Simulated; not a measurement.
## Single-point calculation of C₂H₆B (charge −1)

- system: C₂H₆B, charge −1
- method: wB97M-V/def2-TZVP, RKS

The geometry was optimised with B3LYP/def2-SVP.

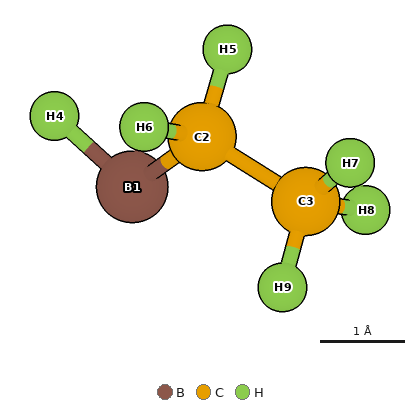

**Figure 1.** The input geometry (ball-and-stick view, seen at a tilt; atoms are numbered from 1 in the order of the input). Bond lengths as drawn: B–C 1.62 Å, B–H 1.27 Å, C–C 1.54 Å and C–H 1.11 to 1.12 Å.

Input
```yaml
crystal:
  periodic: [false, false, false]
  atoms:
    - symbol: B
      position_ang: [-1.580356, 0.424851, -0.562451]
    - symbol: C
      position_ang: [0.015665, 0.346468, -0.307440]
    - symbol: C
      position_ang: [0.524971, -0.718285, 0.679508]
    - symbol: H
      position_ang: [-1.668033, 1.374013, -1.399685]
    - symbol: H
      position_ang: [0.522992, 0.196084, -1.293136]
    - symbol: H
      position_ang: [0.367302, 1.352037, 0.034289]
    - symbol: H
      position_ang: [1.630273, -0.722287, 0.812593]
    - symbol: H
      position_ang: [0.215487, -1.726400, 0.347138]
    - symbol: H
      position_ang: [0.060099, -0.572582, 1.672083]
basis:
  gaussian:
    orbitals: def2-TZVP
total_charge: -1
hamiltonian:
  xc: {name: wB97M-V}
```

Command:
```bash
dft run in.yaml --threads 1 --pin off --max-ram 3480MiB --events-out events.jsonl --progress --plain --runs-dir runs
```

What the program printed
```
Functional definition: wB97M-V
  name "wB97M-V"
  parameter omega = 0.3/bohr
  parameter cx = 0.15
  parameter cx01 = 1.007
  parameter cx10 = 0.259
  parameter css00 = 0.443
  parameter css04 = -1.437
  parameter css10 = -4.535
  parameter css20 = -3.390
  parameter css43 = 4.278
  parameter cos00 = 1.000
  parameter cos10 = 1.358
  parameter cos20 = 2.924
  parameter cos21 = -8.812
  parameter cos60 = -1.390
  parameter cos61 = 9.142
  parameter b = 6.0
  parameter c = 0.01
  gx(w, u) = 1 - cx + cx01*u + cx10*w
  gss(w, u) = css00 + css04*u^4 + css10*w + css20*w^2 + css43*w^4*u^3
  gos(w, u) = cos00 + cos10*w + (cos20 + cos21*u)*w^2 + (cos60 + cos61*u)*w^6
  exchange = spin_sum(e_x_unif_sr(omega)*gx(b97_w, b97_u_x)) + cx*exact_x_sr(omega) + exact_x_lr(omega)
  correlation = spin_sum(e_c_pw_mod_same_spin*gss(b97_w, b97_u_same))
      + integral(e_c_pw_mod_opposite_spin*gos(b97_w_opposite, b97_u_opposite)) + vv10(b, c)
793 factors; their error is unknown
250 factors; integrals over basis functions are off by at most 1.5e-5 eV
mean field evaluation 1: about -2843.1233 eV, gradient 2.0e1 eV
mean field evaluation 2: about -2844.1458 eV, gradient 1.2e1 eV
mean field evaluation 4: about -2844.5674 eV, gradient 8.2e-1 eV
mean field evaluation 8: about -2844.5580 eV, gradient 4.2e-1 eV
mean field evaluation 16: about -2844.5584 eV, gradient 1.1e-4 eV
mean field -2844.55838894 eV, -104.5355926826 hartree, gradient 4.4e-5 eV, S^2 0.000000; 0 other end points of the search recorded, 0 dependent functions left out
reference -2844.55843630 eV, -104.5355944231 hartree; 12, 12 occupied and 117, 117 virtual orbitals, 793 factors
Total energy: -2844.55843630 eV, -104.5355944231 hartree
```

Key numbers

| quantity | value |
| --- | --- |
| outcome | converged |
| total energy | −104.535594 hartree |
| basis functions | 129 |
| SCF solution under orbital rotations | stable |
| hardware | 1 thread of Arm Neoverse V2, 24 GiB of memory available, shared host |
| wall time | 9.3 s |
| peak memory | 0.25 GiB |
